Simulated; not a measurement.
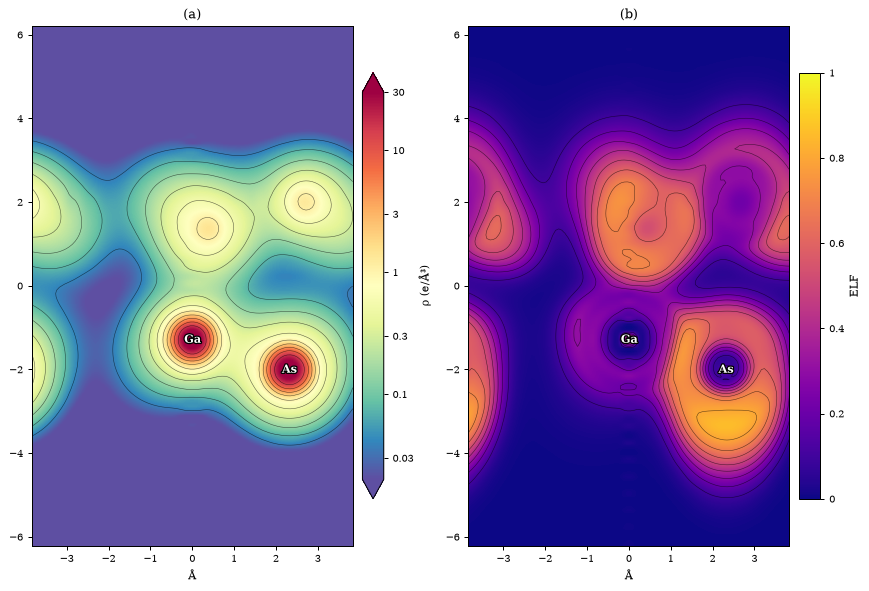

*GaAs (slab). (a) valence charge density (pseudo); (b) electron localisation function on the (110) plane of the calculation cell, a cut from vacuum to vacuum.*

A point of a scan over the structure, not its minimum; PAW files of the earlier set (soft_1).

Level of theory: DFT PBE+D3(BJ), scalar-relativistic, plane waves, PAW.

In a PAW calculation such maps are meaningful between the atoms, not at the nuclei.

The calculation's input:

```
crystal:
  lattice:
    - [4.0241507803, 0.0, 0.0]
    - [-2.0120753902, 3.4850168044, 0.0]
    - [0.0, 0.0, 18.6752061101]
  atoms:
    - { symbol: Ga, position: [0.3333333333, 0.6666666667, 0.2791741124] }
    - { symbol: As, position: [0.6666666667, 0.3333333333, 0.240961196] }
    - { symbol: Ga, position: [0.8888888889, 0.4444444444, 0.4566787518] }
    - { symbol: As, position: [0.5555555556, 0.7777777778, 0.4210819218] }
basis:
  ecutwfc: 420
kpoints:
  mp_grid: { grid: [9, 9, 1] }
hamiltonian:
  xc: pbe
  pseudopotentials: { kind: paw, paw: { folder: soft_1 } }
  dispersion: d3bj
scf:
  occupations: { method: gaussian, width: 0.05 }
output:
  forces: true
  eigenvalues: true
  write_density: true
  write_potential: true
  elf: true
  volumetric_format: npy
relax:
  adjacent_minimum: "off"
  f_tol: 0.003
  max_steps: 20
  constraints: [{ site: 1 }, { sites: [0, 2, 3], fix: xy }]
efield:
  axis: 3
  dipole_correction: true
  ramp_width: 0.04
```

Command:

```sh
dft run input.yaml --threads 1 --pin off --max-ram 3072MiB --backend cpu --events-out ev --progress --plain --runs-dir out
```

Q: Interpret the plot.

A: The section cuts through Ga and As sites. Atoms just off the plane (Ga, 0.7 Å away and As, 0.7 Å away) can leave unmarked features too. Ga–As (2.43 Å): the density is about 0.5 e/Å³ at the midpoint; the ELF is about 0.70 at the midpoint. The density dies away to nearly zero in the vacuum. The ELF also peaks beside As, away from the bonds: lone-pair regions.

Run time: the PBE+D3(BJ) relaxation behind this (4 atoms in its input) needed 58 s (wall time) on one thread of Intel Xeon Platinum 8488C (Sapphire Rapids), with a peak memory of 0.58 GiB. The host was shared with other jobs. The program was a development build.
